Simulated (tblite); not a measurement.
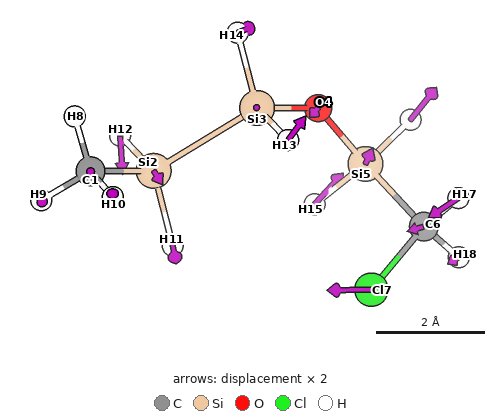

A relaxation of C₂H₁₁ClOSi₃. The starting structure is drawn; purple arrows show the displacements, 2 times their true length. The two geometries are superimposed by the best rigid fit.

A ball-and-stick model, seen from a free direction.

Computed with GFN2-xTB geometry optimisation, gas phase (tblite 0.8.0). 

What happened in the run?

Over 104 geometry steps the energy falls by 30.7 kJ/mol. An H atom moves most after the best rigid fit: 0.57 Å. By element the largest moves are H 0.57 Å, Cl 0.53 Å, Si 0.20 Å, C 0.17 Å, O 0.16 Å. Some distances before and after: C–Si 1.848 → 1.912 Å, O–Si 1.646 → 1.605 Å, H–Si 1.495 → 1.459 Å, Si–Si 2.340 → 2.307 Å. Bond angles that change, for instance: Si–O–Si 141.1° → 153.5°, H–Si–H 105.8° → 115.5°, O–Si–H 109.2° → 100.4°. Among other motions, groups turn about O–Si by about 30°.
